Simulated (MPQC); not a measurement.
# One shape, several levels: SnH3F (SMILES [F][SnH3])

Wanted: a comparison of 5 runs (HF/STO-3G, HF/3-21G, UHF/3-21G, PBE/3-21G, MP2/STO-3G) of SnH3F. 

The results are computed with MPQC 2.3.1.

2 further runs of the same task are left out: 1 that didn't finish, 1 set aside as unsound or not needed.

## (1) The structure to begin with

The species is SnH3F (5 atoms), meant as a singlet with charge 0. As SMILES, `[F][SnH3]`. Geometry: relaxed at PBE0-D4/def2-TZVP.

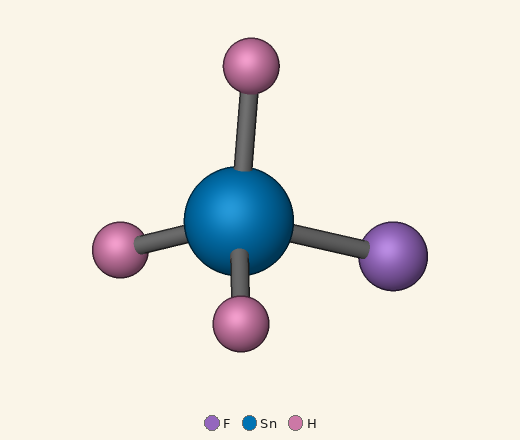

Viewed from a chosen angle; fluorine purple, tin blue, hydrogen pink.

## (2) Energy and forces at HF/STO-3G (run 1)

Input file mol.in:

```
% emacs should use -*- KeyVal -*- mode
molecule<Molecule>: (
    symmetry = c1
    unit = angstrom
    { atoms geometry } = {
        F  [ -1.285000       0.718300       1.005000 ]
        Sn [ 0.100400      -0.065900      -0.079000 ]
        H  [ -0.528400      -0.054800      -1.659100 ]
        H  [ 0.318900      -1.626500       0.560600 ]
        H  [ 1.444100       0.955200       0.131000 ]
    }
)
basis<GaussianBasisSet>: (
    name = "STO-3G"
    molecule = $:molecule
    basisdir = "."
    puream = yes
)
mpqc: (
    checkpoint = no
    savestate = no
    restart = no
    do_energy = yes
    do_gradient = yes
    optimize = no
    mole<CLHF>: (
        molecule = $:molecule
        basis = $:basis
        total_charge = 0
        memory = 1000000000
        print_evals = yes
        maxiter = 120
        value_accuracy = 1e-08
    )
)
```

The basis set STO-3G is read from a file made from the Basis Set Exchange's data (not shown).

Started as:

```sh
mpqc mol.in > mol.out
```

The log of the run:

```text
MPQC: Massively Parallel Quantum Chemistry
[...]
  CLSCF::init: total charge = 0
[...]
  nbasis = 35
[...]
  iter     1 energy = -6062.0553958842 delta = 5.40641e-01
[...]
  LUMO is    32   A =   0.386253
  total scf energy = -6063.0720653250
[...]
Value of the MolecularEnergy: -6063.0720653250
  Gradient of the MolecularEnergy:
      1   -0.0088976759
      2    0.0050361130
      3    0.0069582970
      4    0.0051647813
      5   -0.0029194528
      6   -0.0040359630
      7   -0.0133692342
      8    0.0022062657
      9   -0.0217514281
     10   -0.0001969850
     11   -0.0222348275
     12    0.0127545862
[...]
      symmetry = c1
[...]
```

It took 0.75 s on 1 thread of AMD EPYC 7B13 (Zen 3), shared host.

## (3) Energy and forces at HF/3-21G (run 2)

Input file job.in:

```
molecule<Molecule>: (
   symmetry = c1
   unit = bohr
   { atoms geometry } = {
      F  [ -2.42829807     1.35739028     1.89917476 ]
      Sn [ 0.18972850    -0.12453295    -0.14928836 ]
      H  [ -0.99853128    -0.10355699    -3.13524461 ]
      H  [ 0.60263366    -3.07363954     1.05938047 ]
      H  [ 2.72895350     1.80506639     0.24755412 ]
   }
)
basis<GaussianBasisSet>: (
   name = "3-21G"
   molecule = $:molecule
   basisdir = "."
   puream = yes
)
mpqc: (
   checkpoint = no
   savestate = no
   restart = no
   do_energy = yes
   do_gradient = yes
   optimize = no
   mole<CLHF>: (
      molecule = $:molecule
      basis = $:basis
      total_charge = 0
      memory = 1000000000
      print_evals = yes
      maxiter = 120
      value_accuracy = 1e-08
   )
)
```

The basis set 3-21G is read from a file made from the Basis Set Exchange's data (not shown).

Started as:

```sh
mpqc job.in > job.out
```

The log of the run:

```text
MPQC: Massively Parallel Quantum Chemistry
[...]
  CLSCF::init: total charge = 0
[...]
  nbasis = 46
[...]
  iter     1 energy = -6092.1459164349 delta = 3.85443e-01
[...]
  LUMO is    32   A =   0.104478
  total scf energy = -6096.9185619381
[...]
Value of the MolecularEnergy: -6096.9185619381
  Gradient of the MolecularEnergy:
      1   -0.0097215367
      2    0.0055023951
      3    0.0076027341
      4    0.0214460482
      5   -0.0121366507
      6   -0.0167800321
      7    0.0004578137
      8    0.0013428437
      9    0.0092715116
     10   -0.0034787756
     11    0.0086379634
     12   -0.0010442957
[...]
      symmetry = c1
[...]
```

Run time: 1.8 s. Hardware: 1 thread of AMD EPYC 7B13 (Zen 3), shared host.

Runs 3 to 4 aren't shown in full; the table further down has their settings and results.

## (4) Energy and forces at MP2/STO-3G (run 5)

Input file input.in:

```
molecule<Molecule>: (
   symmetry = c1
   unit = bohr
   { atoms geometry } = {
      F  [ -2.42829807 1.35739028 1.89917476 ]
      Sn [ 0.18972850 -0.12453295 -0.14928836 ]
      H  [ -0.99853128 -0.10355699 -3.13524461 ]
      H  [ 0.60263366 -3.07363954 1.05938047 ]
      H  [ 2.72895350 1.80506639 0.24755412 ]
   }
)
basis<GaussianBasisSet>: (
   name = "STO-3G"
   molecule = $:molecule
   basisdir = "."
   puream = yes
)
mpqc: (
   checkpoint = no
   savestate = no
   restart = no
   do_energy = yes
   do_gradient = yes
   optimize = no
   mole<MBPT2>: (
      molecule = $:molecule
      basis = $:basis
      memory = 1000000000
      method = mp
      nfzc = 19
      reference<CLHF>: (
         molecule = $:molecule
         basis = $:basis
         total_charge = 0
         memory = 1000000000
         print_evals = yes
         maxiter = 120
         value_accuracy = 1e-08
      )
   )
)
```

The basis set STO-3G is read from a file made from the Basis Set Exchange's data (not shown).

Started as:

```sh
mpqc input.in > input.out
```

The log of the run:

```text
MPQC: Massively Parallel Quantum Chemistry
[...]
  CLSCF::init: total charge = 0
[...]
  nbasis = 35
[...]
  iter     1 energy = -6062.0553956745 delta = 5.40641e-01
[...]
  LUMO is    32   A =   0.386253
  total scf energy = -6063.0720653044
[...]
  MP2 correlation energy [au]:         -0.054074933141
  MP2 energy [au]:                   -6063.126140237500
[...]
Value of the MolecularEnergy: -6063.1261402375
  Gradient of the MolecularEnergy:
      1   -0.0016298221
      2    0.0009222029
      3    0.0012718590
      4    0.0014316854
      5   -0.0008067511
      6   -0.0011160687
      7   -0.0113147713
      8    0.0022293435
      9   -0.0162325030
     10   -0.0010565927
     11   -0.0168059593
     12    0.0106396209
[...]
        symmetry = c1
[...]
```

Wall time 2.1 s (1 thread of AMD EPYC 7B13 (Zen 3), shared host).

## (5) The series

| run | level | Cartesian functions | SCF convergence threshold | energy (Eh) | HOMO energy (eV) | LUMO energy (eV) | HOMO–LUMO gap (eV) | wall time |
| --- | --- | --- | --- | --- | --- | --- | --- | --- |
| 1 | HF/STO-3G | no | 1e-08 | -6063.072065 | -9.59 | 10.51 | 20.10 | 0.75 s |
| 2 | HF/3-21G | no | 1e-08 | -6096.918562 | -12.51 | 2.84 | 15.35 | 1.8 s |
| 3 | UHF/3-21G | yes | – | -6097.323956 | – | – | – | 3 s |
| 4 | PBE/3-21G | no | 1e-08 | -6099.242273 | -6.85 | -0.85 | 6.00 | 23 s |
| 5 | MP2/STO-3G | no | 1e-08 | -6063.126140 | -9.59 | 10.51 | 20.10 | 2.1 s |

## (6) Summary of results

```
                                           quantity           value
                                run 5: total energy  -6063.12614 Eh
         run 5: HOMO energy (Hartree–Fock orbitals)        -9.59 eV
         run 5: LUMO energy (Hartree–Fock orbitals)        10.51 eV
       run 5: HOMO–LUMO gap (Hartree–Fock orbitals)        20.10 eV
run 5: correlation energy (19 core orbitals frozen)       -54.1 mEh
                    run 5: largest force on an atom      1.024 eV/Å
```

**Reading.** Over runs 1, 2, 4 the HOMO–LUMO gap runs from 6.00 eV (PBE/3-21G) to 20.10 eV (HF/STO-3G). The two ends differ in method and basis. In runs 1, 5 the basis is minimal, so the values are rough. In runs 1, 2, 3, 4, 5 relativity is left out where basis or elements ask for it. All runs together took 31 s, the longest 23 s.
